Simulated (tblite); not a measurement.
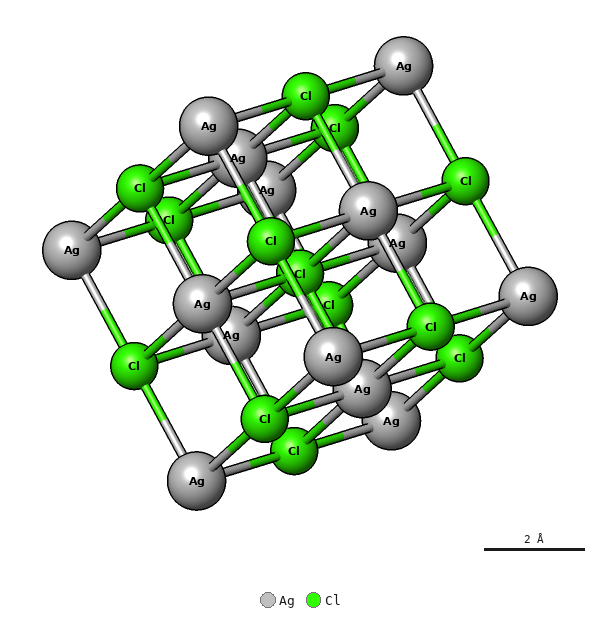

Fig. 1: The starting structure (ball-and-stick view, seen at a tilt). Sticks mark near contacts.

## Geometry relaxation, with input and output: Ag₁₄Cl₁₃ (charge +1) (part 1 of 2)

System: Ag₁₄Cl₁₃ (3x3x3 AgCl rock-salt block), charge +1.
Method: GFN2-xTB geometry optimisation, gas phase (tblite 0.8.0).

### Log
```
step      E/eV     max force
  0   -3117.93545    0.643
  1   -3117.98103    0.615
  2   -3118.46206    0.079
  3   -3118.46262    0.075
  4   -3118.46426    0.056
  5   -3118.46580    0.036
  6   -3118.46680    0.032
  7   -3118.46714    0.032
  8   -3118.46735    0.025
  9   -3118.46758    0.016
```

### Trajectory as extended XYZ (Å, eV, eV/Å), 10 frames, from step=0 to step=9
```
27
Properties=species:S:1:pos:R:3:forces:R:3 step=0 energy=-3117.93545
Ag   -2.6864   -2.6931   -2.6929    0.3510   0.3730   0.3580
Cl   -2.6945   -2.6887   -0.0069   -0.0340  -0.0410   0.0190
Ag   -2.6861   -2.6936    2.6923    0.3570   0.3680  -0.3750
Cl   -2.6920    0.0044   -2.6975   -0.0390  -0.0050  -0.0160
Ag   -2.6923   -0.0012    0.0034   -0.0420   0.0130  -0.0300
Cl   -2.6946   -0.0005    2.6887   -0.0320  -0.0070   0.0480
Ag   -2.6912    2.6930   -2.6946    0.3610  -0.3680   0.3720
Cl   -2.6879    2.6940    0.0015   -0.0440   0.0270  -0.0080
Ag   -2.6886    2.6892    2.6909    0.3540  -0.3600  -0.3640
Cl   -0.0028   -2.6921   -2.6897    0.0170  -0.0380  -0.0430
Ag   -0.0021   -2.6925   -0.0021    0.0080  -0.0430   0.0110
Cl   -0.0025   -2.6933    2.6913    0.0020  -0.0250   0.0300
Ag   -0.0034    0.0007   -2.6863    0.0080  -0.0030  -0.0600
Cl    0.0022   -0.0006   -0.0027   -0.0070  -0.0040   0.0210
Ag   -0.0022    0.0051    2.6915   -0.0060  -0.0280   0.0400
Cl   -0.0019    2.6919   -2.6850    0.0110   0.0440  -0.0540
Ag    0.0004    2.6932    0.0009   -0.0100   0.0450   0.0030
Cl   -0.0011    2.6879    2.6903    0.0130   0.0540   0.0490
Ag    2.6907   -2.6895   -2.6888   -0.3680   0.3680   0.3680
Cl    2.6941   -2.6904    0.0027    0.0270  -0.0300  -0.0070
Ag    2.6890   -2.6875    2.6928   -0.3630   0.3500  -0.3640
Cl    2.6904    0.0015   -2.6915    0.0340   0.0040  -0.0240
Ag    2.6947    0.0046    0.0066    0.0420  -0.0200  -0.0300
Cl    2.6871   -0.0043    2.6898    0.0450   0.0220   0.0570
Ag    2.6918    2.6939   -2.6904   -0.3730  -0.3740   0.3660
Cl    2.6852    2.6904    0.0025    0.0580   0.0510  -0.0020
Ag    2.6920    2.6936    2.6906   -0.3710  -0.3740  -0.3640
27
Properties=species:S:1:pos:R:3:forces:R:3 step=1 energy=-3117.98103
Ag   -2.6814   -2.6878   -2.6878    0.3360   0.3570   0.3430
Cl   -2.6950   -2.6893   -0.0066   -0.0310  -0.0380   0.0180
Ag   -2.6810   -2.6883    2.6869    0.3410   0.3530  -0.3590
Cl   -2.6926    0.0043   -2.6977   -0.0350  -0.0050  -0.0140
Ag   -2.6929   -0.0010    0.0030   -0.0420   0.0120  -0.0270
Cl   -2.6951   -0.0006    2.6894   -0.0300  -0.0070   0.0440
Ag   -2.6860    2.6878   -2.6893    0.3460  -0.3520   0.3560
Cl   -2.6885    2.6944    0.0014   -0.0410   0.0240  -0.0070
Ag   -2.6835    2.6841    2.6857    0.3390  -0.3450  -0.3490
Cl   -0.0026   -2.6927   -2.6903    0.0160  -0.0350  -0.0390
Ag   -0.0020   -2.6931   -0.0019    0.0080  -0.0440   0.0100
Cl   -0.0025   -2.6937    2.6917    0.0030  -0.0230   0.0280
Ag   -0.0032    0.0007   -2.6872    0.0080  -0.0020  -0.0600
Cl    0.0021   -0.0006   -0.0024   -0.0060  -0.0030   0.0190
Ag   -0.0023    0.0047    2.6920   -0.0050  -0.0260   0.0410
Cl   -0.0017    2.6925   -2.6858    0.0100   0.0400  -0.0500
Ag    0.0002    2.6938    0.0009   -0.0090   0.0450   0.0030
Cl   -0.0009    2.6886    2.6910    0.0120   0.0490   0.0450
Ag    2.6854   -2.6843   -2.6835   -0.3520   0.3520   0.3520
Cl    2.6945   -2.6909    0.0026    0.0240  -0.0280  -0.0060
Ag    2.6839   -2.6825    2.6876   -0.3470   0.3360  -0.3490
Cl    2.6909    0.0015   -2.6919    0.0310   0.0030  -0.0220
Ag    2.6953    0.0043    0.0061    0.0430  -0.0180  -0.0270
Cl    2.6877   -0.0040    2.6906    0.0410   0.0210   0.0520
Ag    2.6865    2.6886   -2.6851   -0.3570  -0.3580   0.3500
Cl    2.6861    2.6911    0.0025    0.0540   0.0470  -0.0030
Ag    2.6867    2.6882    2.6854   -0.3550  -0.3580  -0.3480
27
Properties=species:S:1:pos:R:3:forces:R:3 step=2 energy=-3118.46206
Ag   -2.5721   -2.5716   -2.5763    0.0030  -0.0010   0.0060
Cl   -2.7050   -2.7015   -0.0008    0.0060   0.0040  -0.0180
Ag   -2.5700   -2.5736    2.5700   -0.0190  -0.0080   0.0090
Cl   -2.7040    0.0026   -2.7024    0.0050  -0.0110  -0.0120
Ag   -2.7067    0.0028   -0.0059   -0.0670  -0.0090   0.0250
Cl   -2.7047   -0.0028    2.7037   -0.0020   0.0170  -0.0130
Ag   -2.5735    2.5733   -2.5734    0.0030   0.0100  -0.0060
Cl   -2.7019    2.7023   -0.0010   -0.0040   0.0050   0.0060
Ag   -2.5732    2.5719    2.5724    0.0090  -0.0050   0.0030
Cl    0.0026   -2.7040   -2.7030   -0.0210   0.0040   0.0040
Ag    0.0005   -2.7074    0.0013   -0.0080  -0.0670  -0.0090
Cl   -0.0015   -2.7011    2.7008    0.0140  -0.0150   0.0070
Ag   -0.0008   -0.0001   -2.7067   -0.0030   0.0040  -0.0570
Cl    0.0001   -0.0016    0.0038    0.0030   0.0100  -0.0190
Ag   -0.0041   -0.0036    2.7054    0.0090   0.0220   0.0760
Cl    0.0017    2.7055   -2.7019   -0.0190  -0.0070   0.0020
Ag   -0.0028    2.7085    0.0018    0.0140   0.0600   0.0020
Cl    0.0031    2.7047    2.7056   -0.0290  -0.0100  -0.0060
Ag    2.5710   -2.5696   -2.5689    0.0150  -0.0090  -0.0140
Cl    2.7023   -2.6998    0.0006    0.0040  -0.0080   0.0140
Ag    2.5709   -2.5733    2.5741    0.0060   0.0090   0.0030
Cl    2.7008    0.0026   -2.6990    0.0020  -0.0060  -0.0130
Ag    2.7093   -0.0015   -0.0028    0.0610   0.0190   0.0270
Cl    2.7010    0.0028    2.7074   -0.0040  -0.0230  -0.0160
Ag    2.5704    2.5722   -2.5712    0.0140   0.0160  -0.0030
Cl    2.7035    2.7063    0.0016   -0.0090  -0.0120  -0.0060
Ag    2.5712    2.5719    2.5724    0.0160   0.0130   0.0100
27
Properties=species:S:1:pos:R:3:forces:R:3 step=3 energy=-3118.46262
Ag   -2.5735   -2.5731   -2.5776    0.0060   0.0030   0.0090
Cl   -2.7048   -2.7013   -0.0012    0.0060   0.0040  -0.0140
Ag   -2.5717   -2.5751    2.5716   -0.0130  -0.0020   0.0030
Cl   -2.7038    0.0024   -2.7025    0.0050  -0.0100  -0.0110
Ag   -2.7074    0.0026   -0.0055   -0.0640  -0.0080   0.0220
Cl   -2.7046   -0.0026    2.7033   -0.0020   0.0140  -0.0120
Ag   -2.5748    2.5749   -2.5749    0.0070   0.0050  -0.0010
Cl   -2.7018    2.7023   -0.0009   -0.0040   0.0040   0.0040
Ag   -2.5744    2.5733    2.5738    0.0110  -0.0080  -0.0010
Cl    0.0022   -2.7038   -2.7028   -0.0170   0.0040   0.0030
Ag    0.0004   -2.7081    0.0012   -0.0070  -0.0640  -0.0080
Cl   -0.0013   -2.7012    2.7008    0.0110  -0.0130   0.0060
Ag   -0.0008    0.0000   -2.7073   -0.0020   0.0030  -0.0560
Cl    0.0001   -0.0015    0.0034    0.0030   0.0090  -0.0170
Ag   -0.0039   -0.0032    2.7063    0.0080   0.0190   0.0720
Cl    0.0013    2.7053   -2.7017   -0.0160  -0.0070   0.0020
Ag   -0.0025    2.7092    0.0018    0.0130   0.0580   0.0020
Cl    0.0026    2.7044    2.7054   -0.0240  -0.0090  -0.0050
Ag    2.5726   -2.5712   -2.5706    0.0080  -0.0040  -0.0080
Cl    2.7023   -2.6998    0.0008    0.0040  -0.0070   0.0110
Ag    2.5724   -2.5746    2.5756    0.0020   0.0110  -0.0010
Cl    2.7007    0.0025   -2.6991    0.0010  -0.0060  -0.0120
Ag    2.7100   -0.0011   -0.0023    0.0580   0.0170   0.0240
Cl    2.7008    0.0024    2.7070   -0.0040  -0.0190  -0.0150
Ag    2.5720    2.5739   -2.5726    0.0080   0.0100   0.0020
Cl    2.7032    2.7060    0.0015   -0.0080  -0.0110  -0.0050
Ag    2.5729    2.5735    2.5739    0.0090   0.0070   0.0040
27
Properties=species:S:1:pos:R:3:forces:R:3 step=4 energy=-3118.46426
Ag   -2.5754   -2.5754   -2.5794    0.0080   0.0100   0.0110
Cl   -2.7042   -2.7008   -0.0024    0.0040   0.0020  -0.0020
Ag   -2.5750   -2.5778    2.5744    0.0020   0.0100  -0.0100
Cl   -2.7032    0.0018   -2.7032    0.0030  -0.0030  -0.0050
Ag   -2.7118    0.0019   -0.0036   -0.0510  -0.0040   0.0120
Cl   -2.7046   -0.0014    2.7022    0.0000   0.0020  -0.0070
Ag   -2.5768    2.5777   -2.5776    0.0100  -0.0070   0.0090
Cl   -2.7018    2.7025   -0.0005   -0.0020   0.0020   0.0000
Ag   -2.5760    2.5751    2.5762    0.0110  -0.0100  -0.0080
Cl    0.0008   -2.7033   -2.7023   -0.0040   0.0030   0.0020
Ag   -0.0002   -2.7125    0.0005   -0.0030  -0.0500  -0.0040
Cl   -0.0005   -2.7020    2.7010    0.0010  -0.0060   0.0030
Ag   -0.0011    0.0003   -2.7109   -0.0010   0.0020  -0.0480
Cl    0.0004   -0.0008    0.0021    0.0020   0.0050  -0.0080
Ag   -0.0033   -0.0016    2.7112    0.0040   0.0090   0.0550
Cl    0.0001    2.7045   -2.7012   -0.0050  -0.0040   0.0020
Ag   -0.0015    2.7131    0.0019    0.0070   0.0480   0.0000
Cl    0.0007    2.7034    2.7047   -0.0060  -0.0050  -0.0030
Ag    2.5757   -2.5740   -2.5737   -0.0060   0.0060   0.0050
Cl    2.7024   -2.7002    0.0017    0.0010  -0.0030   0.0020
Ag    2.5750   -2.5761    2.5780   -0.0050   0.0110  -0.0070
Cl    2.7006    0.0020   -2.6999    0.0000  -0.0020  -0.0060
Ag    2.7139    0.0002   -0.0003    0.0470   0.0080   0.0120
Cl    2.7002    0.0008    2.7055   -0.0020  -0.0030  -0.0080
Ag    2.5752    2.5772   -2.5750   -0.0060  -0.0030   0.0080
Cl    2.7022    2.7048    0.0012   -0.0040  -0.0060  -0.0010
Ag    2.5761    2.5765    2.5767   -0.0070  -0.0070  -0.0060
27
Properties=species:S:1:pos:R:3:forces:R:3 step=5 energy=-3118.46580
Ag   -2.5752   -2.5754   -2.5788    0.0030   0.0080   0.0050
Cl   -2.7036   -2.7004   -0.0038    0.0010   0.0000   0.0140
Ag   -2.5766   -2.5784    2.5751    0.0130   0.0160  -0.0160
Cl   -2.7027    0.0008   -2.7043    0.0010   0.0060   0.0020
Ag   -2.7185    0.0011   -0.0014   -0.0340   0.0010  -0.0010
Cl   -2.7047   -0.0001    2.7009    0.0020  -0.0120   0.0000
Ag   -2.5765    2.5785   -2.5780    0.0060  -0.0130   0.0130
Cl   -2.7022    2.7029   -0.0001    0.0010  -0.0010  -0.0040
Ag   -2.5752    2.5747    2.5764    0.0020  -0.0050  -0.0090
Cl   -0.0010   -2.7029   -2.7019    0.0120   0.0010   0.0010
Ag   -0.0009   -2.7192   -0.0003    0.0020  -0.0320   0.0000
Cl    0.0006   -2.7034    2.7016   -0.0110   0.0020  -0.0010
Ag   -0.0013    0.0006   -2.7168    0.0010   0.0000  -0.0360
Cl    0.0007    0.0001    0.0003    0.0000   0.0000   0.0030
Ag   -0.0025    0.0004    2.7188    0.0000  -0.0030   0.0340
Cl   -0.0016    2.7038   -2.7009    0.0080  -0.0010   0.0010
Ag   -0.0002    2.7192    0.0021   -0.0010   0.0330  -0.0020
Cl   -0.0017    2.7024    2.7041    0.0160   0.0000   0.0000
Ag    2.5769   -2.5748   -2.5749   -0.0140   0.0100   0.0140
Cl    2.7028   -2.7009    0.0028   -0.0020   0.0020  -0.0090
Ag    2.5756   -2.5753    2.5782   -0.0050   0.0030  -0.0070
Cl    2.7007    0.0015   -2.7010    0.0000   0.0020   0.0020
Ag    2.7200    0.0019    0.0021    0.0320  -0.0030  -0.0020
Cl    2.6998   -0.0011    2.7040    0.0000   0.0150   0.0010
Ag    2.5764    2.5786   -2.5751   -0.0140  -0.0120   0.0080
Cl    2.7014    2.7037    0.0007    0.0010   0.0000   0.0050
Ag    2.5774    2.5775    2.5775   -0.0170  -0.0160  -0.0110
```

The GFN2-xTB geometry optimisation behind this (27 atoms in its input) took 0.84 s (wall time) on 8 threads of Arm Neoverse V2, with a peak memory of 0.16 GiB. The host was shared with other jobs, which can slow a run.
